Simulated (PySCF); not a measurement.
System: C₂H₁₀OSi₂, SMILES COC[SiH2][SiH3].

Vertical TDDFT excitations, PBE0/def2-TZVP in PySCF, at a PBE0-D3(BJ)/def2-SVP geometry (no frequency check), gas phase.

**Where does it absorb, and how strongly?**

The lowest singlet lies at 6.73 eV (184 nm, f = 0.004); the brightest of the first 10 is S7 at 7.74 eV (160 nm), f = 0.271, mainly HOMO−1 → LUMO+2 (59 %) (S8 lies within 0.06 eV, too close to order). No singlet lies below 3.1 eV (beyond 400 nm), so at this level no vertical transition falls in the visible.


```tsv
state	E (eV)	λ (nm)	f	main character
S1	6.73	184	0.004	HOMO → LUMO (91 %)
S2	7.06	176	0.051	HOMO−1 → LUMO (88 %)
S3	7.14	174	0.002	HOMO → LUMO+1 (78 %)
S4	7.27	170	0.014	HOMO−1 → LUMO+1 (83 %)
S5	7.34	169	0.016	HOMO → LUMO+2 (66 %)
S6	7.63	162	0.012	HOMO−2 → LUMO (74 %)
S7	7.74	160	0.271	HOMO−1 → LUMO+2 (59 %)
S8	7.79	159	0.019	HOMO → LUMO+3 (78 %)
S9	7.96	156	0.003	HOMO−2 → LUMO+1 (54 %)
S10	7.99	155	0.044	HOMO−1 → LUMO+3 (51 %)
```

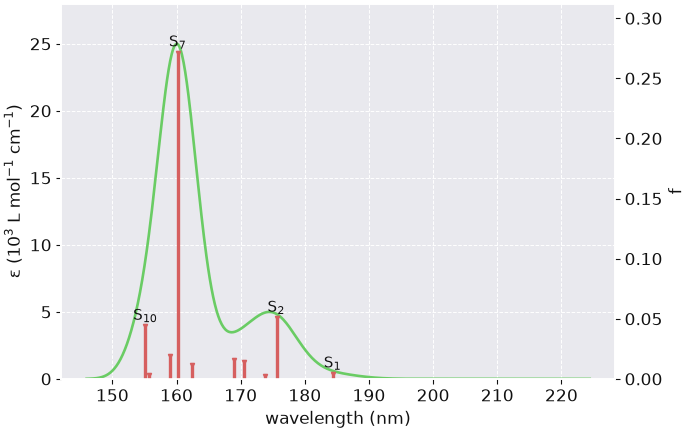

Only the first 10 singlet excitations are included; each is broadened by a Gaussian of 1/e half-width 0.20 eV. Sticks give oscillator strengths (right axis).

Caveats: states above the negative HOMO energy depend on the basis; one conformer of a flexible molecule; core orbitals are frozen in the response; def2-TZVP has no diffuse functions, so states with Rydberg character are missing or too high.

The TDDFT PBE0/def2-TZVP run behind this (15 atoms in its input) took 36 s (wall time) on one thread of Intel Xeon Platinum 8488C, with a peak memory of 0.91 GiB. The host was shared with other jobs, which can slow a run.
